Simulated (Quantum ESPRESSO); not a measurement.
# Band extrema and thermoelectric coefficients of ZnS (4H polytype, cell built by hand), part 2 of 7

How do electrons and holes move in ZnS (4H polytype, cell built by hand)? Find the band edges, their curvature and the transport coefficients against doping.

Quantum ESPRESSO 7.5; DFT PBEsol, scalar-relativistic, plane waves, GBRV ultrasoft pseudopotentials.

So far, gap on the ground-state mesh (eV): step 2 (a first look on a coarse mesh) 2.00.

### Step 3. Relaxation

Gaps and masses hang on the geometry, which is therefore relaxed at this level first.

Contents of relax.in:

```
&control
   calculation = 'vc-relax'
   prefix = 'x'
   outdir = './tmp'
   pseudo_dir = './pseudo'
   tprnfor = .true.
   tstress = .true.
   forc_conv_thr = 2.0d-05
   etot_conv_thr = 1.0d-07
   nstep = 40
/
&system
   ibrav = 0
   nat = 8
   ntyp = 2
   ecutwfc = 45.0
   ecutrho = 270.0
   occupations = 'fixed'
   nbnd = 54
/
&electrons
   conv_thr = 1.0d-11
   mixing_beta = 0.7
   electron_maxstep = 100
/
&ions
/
&cell
   press_conv_thr = 0.1
/
ATOMIC_SPECIES
 Zn     65.3800  Zn.upf
 S      32.0600  S.upf
CELL_PARAMETERS angstrom
     3.823000000    0.000000000    0.000000000
    -1.911500000    3.310815000    0.000000000
     0.000000000    0.000000000   12.485866000
ATOMIC_POSITIONS crystal
 Zn     0.666667000   0.333333000   0.000000000
 Zn     0.000000000   0.000000000   0.250000000
 Zn     0.333333000   0.666667000   0.500000000
 Zn     0.000000000   0.000000000   0.750000000
 S      0.666667000   0.333333000   0.187500000
 S      0.000000000   0.000000000   0.437500000
 S      0.333333000   0.666667000   0.687500000
 S      0.000000000   0.000000000   0.937500000
K_POINTS automatic
 9 9 2 0 0 0
```

On the command line:

```bash
OMP_NUM_THREADS=1 mpirun -n 4 pw.x -nk 4 -in relax.in > relax.out
```

What it wrote:

```text
[banner, memory and clock lines left out]
Program PWSCF v.7.5

     Message from routine setup:
     using ibrav=0 with symmetry is DISCOURAGED, use correct ibrav instead

     G-vector sticks info

     bravais-lattice index     =            0
     lattice parameter (alat)  =       7.2244  a.u.
     unit-cell volume          =    1066.4843 (a.u.)^3
     number of atoms/cell      =            8
     number of atomic types    =            2
     number of electrons       =       104.00
     number of Kohn-Sham states=           54
     kinetic-energy cutoff     =      45.0000  Ry
     charge density cutoff     =     270.0000  Ry
     scf convergence threshold =      1.0E-11
     mixing beta               =       0.7000
     number of iterations used =            8  plain     mixing
     energy convergence thresh.=      1.0E-07
     force convergence thresh. =      2.0E-05
     press convergence thresh. =      1.0E-01
     Exchange-correlation= SLA  PW   PSX  PSC
                           (   1   4  10   8   0   0   0)
     nstep                     =           40

     celldm(1)=   7.224423  celldm(2)=   0.000000  celldm(3)=   0.000000
     celldm(4)=   0.000000  celldm(5)=   0.000000  celldm(6)=   0.000000

     crystal axes: (cart. coord. in units of alat)
               a(1) = (   1.000000   0.000000   0.000000 )
               a(2) = (  -0.500000   0.866025   0.000000 )
               a(3) = (   0.000000   0.000000   3.265986 )

     reciprocal axes: (cart. coord. in units 2 pi/alat)
               b(1) = (  1.000000  0.577350 -0.000000 )
               b(2) = (  0.000000  1.154701  0.000000 )
               b(3) = (  0.000000 -0.000000  0.306186 )

     PseudoPot. # 1 for Zn read from file:
     ./pseudo/Zn.upf
     Pseudo is Ultrasoft, Zval = 20.0
     Using radial grid of  943 points,  6 beta functions with:
                l(1) =   0
                l(2) =   0
                l(3) =   1
                l(4) =   1
                l(5) =   2
                l(6) =   2
     Q(r) pseudized with  8 coefficients,  rinner =    1.100   1.100   1.100
                                                       1.100   1.100

     PseudoPot. # 2 for S  read from file:
     ./pseudo/S.upf
     Pseudo is Ultrasoft + core correction, Zval =  6.0
     Using radial grid of  907 points,  6 beta functions with:
                l(1) =   0
                l(2) =   0
                l(3) =   1
                l(4) =   1
                l(5) =   2
                l(6) =   2
     Q(r) pseudized with  8 coefficients,  rinner =    1.300   1.300   1.300
                                                       1.300   1.300

     atomic species   valence    mass     pseudopotential
     Zn               20.00    65.38000     Zn( 1.00)
     S                 6.00    32.06000     S ( 1.00)

     12 Sym. Ops. (no inversion) found ( 6 have fractional translation)

   Cartesian axes

     site n.     atom                  positions (alat units)
         1        Zn     tau(   1) = (   0.5000005   0.2886748   0.0000000  )
         2        Zn     tau(   2) = (   0.0000000   0.0000000   0.8164966  )
         3        Zn     tau(   3) = (  -0.0000005   0.5773505   1.6329932  )
         4        Zn     tau(   4) = (   0.0000000   0.0000000   2.4494898  )
         5        S      tau(   5) = (   0.5000005   0.2886748   0.6123724  )
         6        S      tau(   6) = (   0.0000000   0.0000000   1.4288690  )
         7        S      tau(   7) = (  -0.0000005   0.5773505   2.2453656  )
         8        S      tau(   8) = (   0.0000000   0.0000000   3.0618622  )

     number of k points=    24
                       cart. coord. in units 2pi/alat
        k(    1) = (   0.0000000   0.0000000   0.0000000), wk =   0.0123457
        k(    2) = (   0.0000000   0.0000000  -0.1530931), wk =   0.0123457
        k(    3) = (   0.0000000   0.1283001   0.0000000), wk =   0.0740741
        k(    4) = (   0.0000000   0.1283001  -0.1530931), wk =   0.0740741
        k(    5) = (   0.0000000   0.2566001   0.0000000), wk =   0.0740741
        k(    6) = (   0.0000000   0.2566001  -0.1530931), wk =   0.0740741
        k(    7) = (   0.0000000   0.3849002   0.0000000), wk =   0.0740741
        k(    8) = (   0.0000000   0.3849002  -0.1530931), wk =   0.0740741
        k(    9) = (   0.0000000   0.5132003   0.0000000), wk =   0.0740741
        k(   10) = (   0.0000000   0.5132003  -0.1530931), wk =   0.0740741
        k(   11) = (   0.1111111   0.1924501   0.0000000), wk =   0.0740741
        k(   12) = (   0.1111111   0.1924501  -0.1530931), wk =   0.0740741
        k(   13) = (   0.1111111   0.3207502   0.0000000), wk =   0.1481481
        k(   14) = (   0.1111111   0.3207502  -0.1530931), wk =   0.1481481
        k(   15) = (   0.1111111   0.4490502   0.0000000), wk =   0.1481481
        k(   16) = (   0.1111111   0.4490502  -0.1530931), wk =   0.1481481
[...]
Dense  grid:    79785 G-vectors     FFT dimensions: (  40,  40, 128)

     Smooth grid:    43517 G-vectors     FFT dimensions: (  32,  32, 108)

     Initial potential from superposition of free atoms

     starting charge     103.9993, renormalised to     104.0000
     Starting wfcs are   68 randomized atomic wfcs

     per-process dynamical memory:    90.8 Mb

     Self-consistent Calculation

     iteration #  1     ecut=    45.00 Ry     beta= 0.70
     Davidson diagonalization with overlap
     ethr =  1.00E-02,  avg # of iterations =  2.5

     Threshold (ethr) on eigenvalues was too large:
     Diagonalizing with lowered threshold

     Davidson diagonalization with overlap
     ethr =  3.74E-04,  avg # of iterations =  2.2

     total energy              =   -1941.31438574 Ry
     estimated scf accuracy    <       0.39253197 Ry

     iteration #  2     ecut=    45.00 Ry     beta= 0.70
     Davidson diagonalization with overlap
     ethr =  3.77E-04,  avg # of iterations =  3.4

     total energy              =   -1941.41287646 Ry
     estimated scf accuracy    <       0.33099466 Ry

     iteration #  3     ecut=    45.00 Ry     beta= 0.70
     Davidson diagonalization with overlap
     ethr =  3.18E-04,  avg # of iterations =  2.0

     total energy              =   -1941.48086509 Ry
     estimated scf accuracy    <       0.01005766 Ry

     iteration #  4     ecut=    45.00 Ry     beta= 0.70
     Davidson diagonalization with overlap
     c_bands:  1 eigenvalues not converged
     ethr =  9.67E-06,  avg # of iterations =  8.2

     total energy              =   -1941.48406631 Ry
     estimated scf accuracy    <       0.00085920 Ry

     iteration #  5     ecut=    45.00 Ry     beta= 0.70
[...]
number of k points=    24
                       cart. coord. in units 2pi/alat
[...]
k(   17) = (   0.1123584   0.5838312  -0.0000000), wk =   0.0740741
        k(   18) = (   0.1123584   0.5838312  -0.1544049), wk =   0.0740741
        k(   19) = (   0.2247167   0.3892208  -0.0000000), wk =   0.0740741
        k(   20) = (   0.2247167   0.3892208  -0.1544049), wk =   0.0740741
        k(   21) = (   0.2247167   0.5189610  -0.0000000), wk =   0.1481481
        k(   22) = (   0.2247167   0.5189610  -0.1544049), wk =   0.1481481
        k(   23) = (   0.3370751   0.5838312  -0.0000000), wk =   0.0246914
        k(   24) = (   0.3370751   0.5838312  -0.1544049), wk =   0.0246914

     Dense  grid:    77457 G-vectors     FFT dimensions: (  40,  40, 128)

     Smooth grid:    42147 G-vectors     FFT dimensions: (  32,  32, 100)

     Initial potential from superposition of free atoms

     starting charge     103.9993, renormalised to     104.0000
     Starting wfcs are   68 randomized atomic wfcs

     per-process dynamical memory:    96.2 Mb

     Self-consistent Calculation

[...]
c_bands:  1 eigenvalues not converged
     c_bands:  1 eigenvalues not converged
     c_bands:  1 eigenvalues not converged
     c_bands:  2 eigenvalues not converged
[...]
total energy              =   -1941.48593536 Ry
[...]
iteration #  9     ecut=    45.00 Ry     beta= 0.70
     Davidson diagonalization with overlap
     ethr =  4.13E-10,  avg # of iterations =  2.6

     total energy              =   -1941.48593530 Ry
     estimated scf accuracy    <       0.00000020 Ry

     iteration # 10     ecut=    45.00 Ry     beta= 0.70
     Davidson diagonalization with overlap
     ethr =  1.92E-10,  avg # of iterations =  2.6

     total energy              =   -1941.48593534 Ry
     estimated scf accuracy    <          5.7E-09 Ry

     iteration # 11     ecut=    45.00 Ry     beta= 0.70
     Davidson diagonalization with overlap
     ethr =  5.49E-12,  avg # of iterations =  6.4

     total energy              =   -1941.48593535 Ry
     estimated scf accuracy    <          4.3E-09 Ry

     iteration # 12     ecut=    45.00 Ry     beta= 0.70
     Davidson diagonalization with overlap
     ethr =  4.10E-12,  avg # of iterations =  2.0

     total energy              =   -1941.48593535 Ry
     estimated scf accuracy    <          4.7E-10 Ry

     iteration # 13     ecut=    45.00 Ry     beta= 0.70
     Davidson diagonalization with overlap
     ethr =  4.53E-13,  avg # of iterations =  2.9

     total energy              =   -1941.48593535 Ry
     estimated scf accuracy    <          2.4E-11 Ry

     iteration # 14     ecut=    45.00 Ry     beta= 0.70
     Davidson diagonalization with overlap
     ethr =  1.00E-13,  avg # of iterations =  2.0

     total energy              =   -1941.48593535 Ry
     estimated scf accuracy    <          6.0E-12 Ry

     iteration # 15     ecut=    45.00 Ry     beta= 0.70
     Davidson diagonalization with overlap
     ethr =  1.00E-13,  avg # of iterations =  1.0

     total energy              =   -1941.48593535 Ry
     estimated scf accuracy    <          5.3E-13 Ry

     iteration # 16     ecut=    45.00 Ry     beta= 0.70
     Davidson diagonalization with overlap
     ethr =  1.00E-13,  avg # of iterations =  1.0

     End of self-consistent calculation

          k = 0.0000 0.0000 0.0000 (  5275 PWs)   bands (ev):

[...]
k =-0.0000 0.1297-0.0000 (  5283 PWs)   bands (ev):

[...]
k =-0.0000 0.1297-0.1544 (  5296 PWs)   bands (ev):

[...]
k =-0.0000 0.2595-0.0000 (  5287 PWs)   bands (ev):

[...]
k =-0.0000 0.2595-0.1544 (  5286 PWs)   bands (ev):

[...]
k =-0.0000 0.3892-0.0000 (  5265 PWs)   bands (ev):

[...]
k =-0.0000 0.3892-0.1544 (  5286 PWs)   bands (ev):

[...]
k =-0.0000 0.5190-0.0000 (  5286 PWs)   bands (ev):

[...]
k =-0.0000 0.5190-0.1544 (  5252 PWs)   bands (ev):

[...]
k = 0.1124 0.5838-0.0000 (  5266 PWs)   bands (ev):

  -117.5946-117.5945-117.5866-117.5866 -71.9242 -71.9242 -71.9241 -71.9241
[...]
k = 0.1124 0.5838-0.1544 (  5272 PWs)   bands (ev):

  -117.5946-117.5945-117.5866-117.5866 -71.9242 -71.9241 -71.9241 -71.9241
[...]
k = 0.2247 0.3892-0.0000 (  5268 PWs)   bands (ev):

  -117.5946-117.5945-117.5866-117.5866 -71.9242 -71.9241 -71.9241 -71.9241
[...]
k = 0.2247 0.3892-0.1544 (  5256 PWs)   bands (ev):

  -117.5946-117.5945-117.5866-117.5866 -71.9241 -71.9241 -71.9241 -71.9241
[...]
5.1259   5.1259   5.9968   5.9968  11.5192  11.5193

          k = 0.2247 0.5190-0.0000 (  5265 PWs)   bands (ev):

  -117.5946-117.5945-117.5866-117.5866 -71.9242 -71.9241 -71.9241 -71.9241
[...]
4.9914   5.1933   5.5585   5.6045  11.1404  11.4611

          k = 0.2247 0.5190-0.1544 (  5252 PWs)   bands (ev):

  -117.5946-117.5945-117.5866-117.5866 -71.9242 -71.9241 -71.9241 -71.9241
[...]
4.9084   4.9085   5.6598   5.6599  11.4088  11.4088

          k = 0.3371 0.5838-0.0000 (  5250 PWs)   bands (ev):

  -117.5946-117.5945-117.5866-117.5866 -71.9241 -71.9241 -71.9241 -71.9241
[...]
0.7600   0.8231   0.8612   0.8612   0.9886   1.0245   1.0412   1.0412
     1.0811   1.0811   1.1320   1.1320   1.3458   1.4173   1.4173   1.4687
     2.1633   2.2382   2.2382   2.6289   3.4079   3.4079   4.4473   4.4473
     4.6301   5.2026   5.2026   5.6629  11.5185  11.8657

          k = 0.3371 0.5838-0.1544 (  5244 PWs)   bands (ev):

  -117.5946-117.5945-117.5866-117.5866 -71.9241 -71.9241 -71.9241 -71.9241
   -71.9228 -71.9227 -71.9161 -71.9161 -71.9157 -71.9156 -71.9156 -71.9156
    -5.0503  -5.0503  -5.0346  -5.0345   0.6491   0.6491   0.7707   0.7707
     0.7930   0.7931   0.8440   0.8441   1.0022   1.0022   1.0455   1.0455
     1.0807   1.0807   1.1171   1.1171   1.4064   1.4064   1.4315   1.4315
     2.2048   2.2048   2.3665   2.3666   3.5728   3.5728   4.1698   4.1698
     5.1557   5.1557   5.3651   5.3652  11.2750  11.2751

     highest occupied, lowest unoccupied level (ev):     7.0803    9.2109

!    total energy              =   -1941.48593535 Ry
     estimated scf accuracy    <          3.0E-14 Ry

     The total energy is the sum of the following terms:
     one-electron contribution =   -1804.55056968 Ry
     hartree contribution      =     930.16166147 Ry
     xc contribution           =    -200.61903105 Ry
     ewald contribution        =    -866.47799609 Ry

     convergence has been achieved in  16 iterations

     Forces acting on atoms (cartesian axes, Ry/au):

     atom    1 type  1   force =     0.00000000    0.00000000   -0.00000858
     atom    2 type  1   force =    -0.00000000   -0.00000000    0.00000273
     atom    3 type  1   force =    -0.00000000   -0.00000000   -0.00000858
     atom    4 type  1   force =     0.00000000    0.00000000    0.00000273
     atom    5 type  2   force =     0.00000000    0.00000000   -0.00000940
     atom    6 type  2   force =    -0.00000000   -0.00000000    0.00001524
     atom    7 type  2   force =     0.00000000    0.00000000   -0.00000940
     atom    8 type  2   force =    -0.00000000    0.00000000    0.00001524

     Total force =     0.000028     Total SCF correction =     0.000001

     Computing stress (Cartesian axis) and pressure

          total   stress  (Ry/bohr**3)                   (kbar)     P=        0.43
   0.00000298   0.00000000  -0.00000000            0.44        0.00       -0.00
  -0.00000000   0.00000298  -0.00000000           -0.00        0.44       -0.00
  -0.00000000  -0.00000000   0.00000276           -0.00       -0.00        0.41

     XML data file, charge density, pseudopotentials, collected wavefunctions
```

Elapsed: 7.3 min, on 4 MPI ranks of Arm Neoverse V2, shared host; peak memory 0.21 GiB.

Relaxation path:

```csv
step,energy less that of the first step (eV),largest force (eV/Å),volume (Å³)
1,0.0000,0.0319,158.04
2,-0.0211,0.0216,156.23
3,-0.0349,0.0151,153.56
4,-0.0351,0.0114,153.22
5,-0.0351,0.0092,153.22
6,-0.0351,0.0064,153.22
7,-0.0351,0.0037,153.23
8,-0.0352,0.0033,153.23
9,-0.0352,0.0025,153.24
10,-0.0352,0.0016,153.23
11,-0.0352,0.0004,153.23
12,-0.0243,0.0004,153.23
```

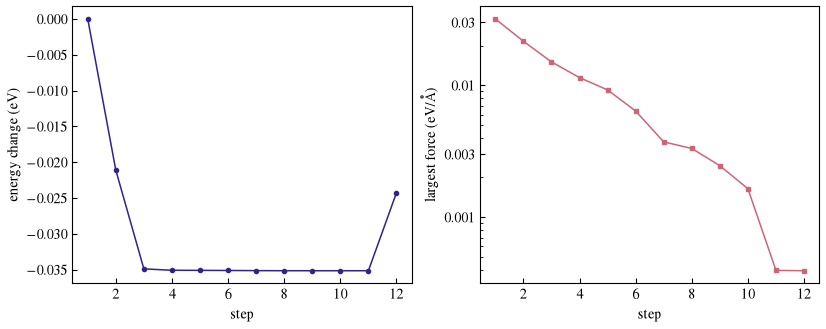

Energy and largest force along the relaxation.

```csv
"conventional cell, symmetrised",before,after,change
a (Å),3.823,3.781,-1.1 %
b (Å),3.823,3.781,-1.1 %
c (Å),12.486,12.380,-0.8 %
volume (Å³/atom),19.75,19.15,-3.0 %
```

This step gave:

- free energy: -26415.2618 eV
- energy per atom: -3301.9077 eV
- volume per atom: 19.15 Å³
- pressure: 0.04300 GPa
- gap on the ground-state mesh: 2.131 eV

The relaxation ends with a largest force of 3.9e-4 eV/Å.

(Part 2 of 7 ends here.)

[Launcher and loader lines and one remark on files are left out of these logs.]

[Logs are printed without paths, hosts, clocks, repeated set-up lines and the standing remarks that a program may print on its own settings, such as how far it seeks lower states.]

[Hosts, paths, dates, database ids (printed as entryN), source tags and the programs' standing remarks are cut or masked in the printed files.]
